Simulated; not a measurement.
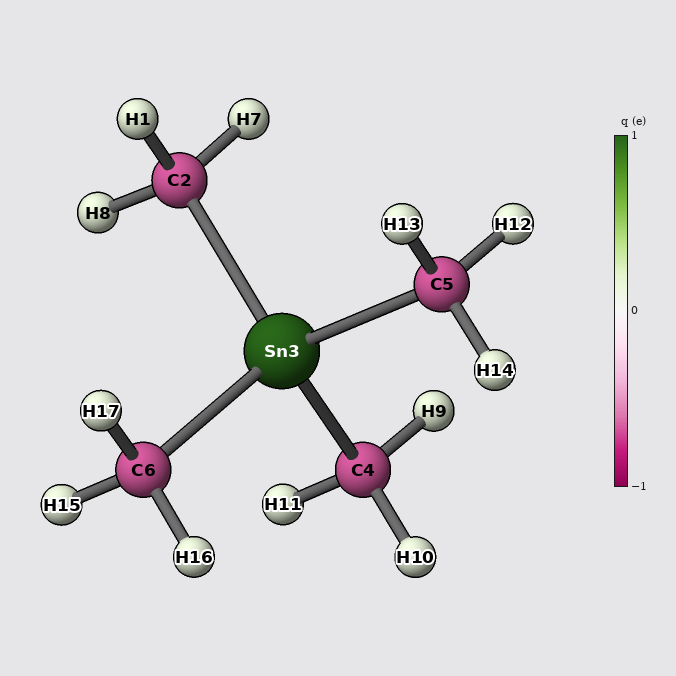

Atoms are coloured by their Mulliken charges. The computed structure is the end point of a PBE0-D4/def2-TZVP optimisation. Properties computed with RKS PBE0-D4/def2-TZVP, core potentials on Sn.

List the Mulliken charges.

```csv
atom,value (e)
H1,0.14
C2,−0.66
Sn3,0.99
C4,−0.66
C5,−0.66
C6,−0.66
H7,0.14
H8,0.14
H9,0.14
H10,0.14
H11,0.14
H12,0.14
H13,0.14
H14,0.14
H15,0.14
H16,0.14
H17,0.14
```

Mulliken values depend strongly on the basis set and can even reverse the polarity of a bond.

The PBE0-D4/def2-TZVP vibrational analysis behind this (17 atoms in its input) took 76 s of wall time on one NVIDIA H100 GPU, with 11 threads of AMD EPYC 7R13. The host was shared with other jobs. The program was a development build.
